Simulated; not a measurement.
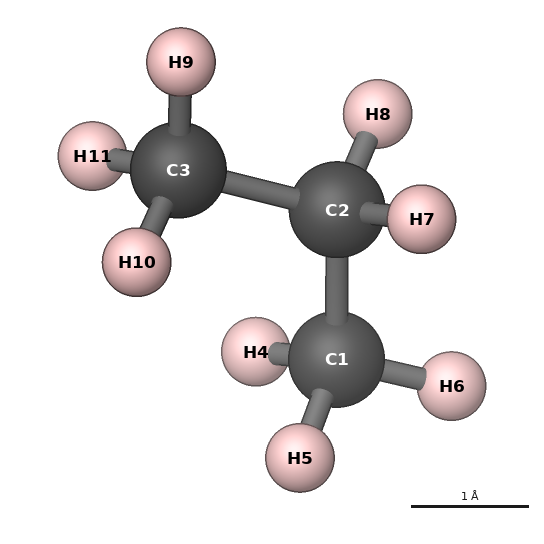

The atoms are numbered. The geometry was computed by an optimisation with PBE0-D4/def2-TZVP. No frequency run is at hand to confirm it as a minimum.

Give the bond lengths.

```
  bond  length (Å)   order
 C1–C2       1.519  single
 C1–H4       1.094  single
 C1–H5       1.094  single
 C1–H6       1.093  single
 C2–C3       1.519  single
 C2–H7       1.095  single
 C2–H8       1.095  single
 C3–H9       1.093  single
C3–H10       1.094  single
C3–H11       1.094  single
```

The PBE0-D4/def2-TZVP relaxation behind this (11 atoms in its input) took 9 s on 2 threads of Arm Neoverse V2. The host was shared, and the program was a development build.
